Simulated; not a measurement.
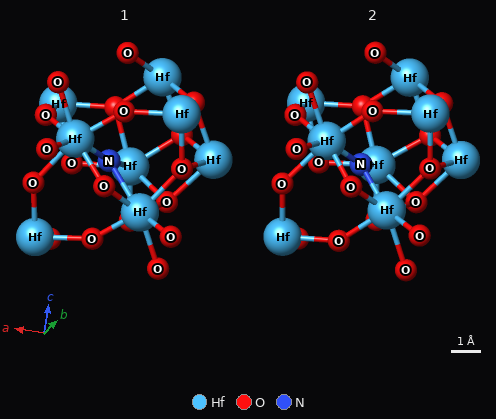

Two geometries of a defect cell of composition Hf32O63N (cell charge +1), drawn at one scale. One is the start of a relaxation, the other its converged end. A ball-and-stick model of the atoms within 4.2 Å of the atom that moves most (axes of the cell of the calculation (origin shifted)), seen from a free direction.

Computed with DFT, PBEsol, PAW, plane waves. Set-up: plane-wave cutoff 420 eV; k-point mesh 1 × 1 × 1; mesh shifted by (0.25, 0.25, 0.25); collinear spin; atoms relaxed in a fixed cell; force threshold 0.03 eV/Å; at most 80 steps.

**Which geometry has the lower energy?**

Structure 1 is the relaxed one. The N atom moves most: 0.23 Å along [2 −2 3]. Largest moves by element: N 0.23 Å, Hf 0.17 Å, O 0.10 Å. The cell doesn't change. Some distances before and after: Hf–N 2.091 → 2.405 Å, Hf–Hf 3.251 → 3.472 Å, Hf–Hf 3.396 → 3.551 Å, Hf–N 2.013 → 2.139 Å. Bond angles that change, for instance: Hf–N–Hf 145.4° → 157.6°, Hf–N–Hf 109.4° → 102.8°, Hf–N–Hf 104.8° → 99.5°. Over 8 geometry steps the energy falls by 1.613 eV per cell of the calculation. The largest force component goes from 2.5 to 0.0071 eV/Å.

Limits of the set-up: the cell is charged, on a uniform background, and energies carry no finite-size correction.

The PBEsol relaxation behind this (96 atoms in its input) took 15 s on one NVIDIA GB200 GPU, with 8 threads of Arm Neoverse V2. The command was `dft run in.yaml --threads 8 --pin off --max-ram 118750MiB --runs-dir r --events-out ev --progress --plain --backend cuda --devices 0, --max-vram 170GiB`. The host was shared, and the program was a development build.
